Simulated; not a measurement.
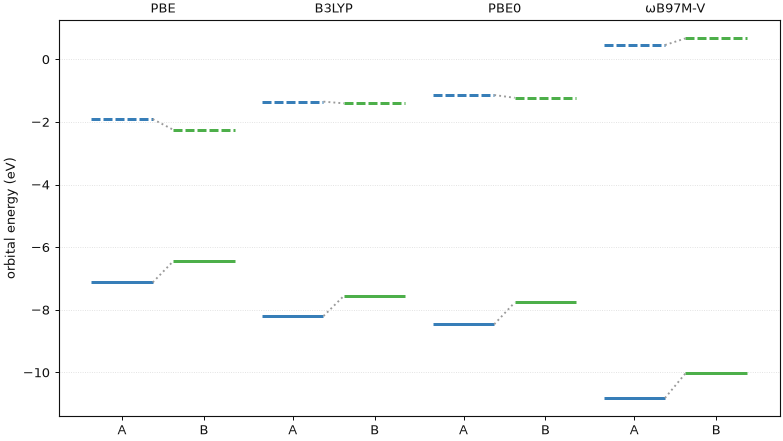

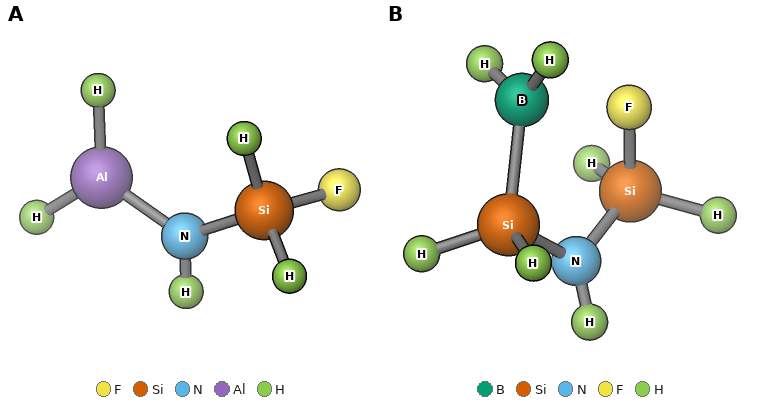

One change: A, AlSiNH₅F (SMILES F[SiH2][NH][AlH2]), becomes B, BSi₂NH₇F (SMILES B[SiH2]N[SiH2]F). AlH₂ on N is replaced by BSiH₄ (bound through Si). HOMO (solid) and LUMO (dashed) computed in def2-TZVPP at PBE0-D4/def2-TZVP geometries, both minima by their frequencies, gas phase. Empty levels above zero depend strongly on the basis.

Q: What does the change do to HOMO and LUMO?

A: PBE: the HOMO rises by 0.68 eV, the LUMO falls by 0.34 eV, and the separation goes from 5.21 to 4.20 eV. B3LYP: the HOMO rises by 0.65 eV, the LUMO falls by 0.06 eV, and the separation goes from 6.85 to 6.14 eV. PBE0: the HOMO rises by 0.70 eV, the LUMO falls by 0.09 eV, and the separation goes from 7.32 to 6.54 eV. ωB97M-V: the HOMO rises by 0.79 eV, the LUMO rises by 0.21 eV, and the separation goes from 11.27 to 10.70 eV.

Q: Do the functionals agree on the effect?

A: Not on every direction; the HOMO shift lies between 0.65 and 0.79 eV and the LUMO shift between −0.34 and 0.21 eV, while the separations themselves differ by up to 6.5 eV between functionals.

Caveats: one conformer of each flexible molecule.
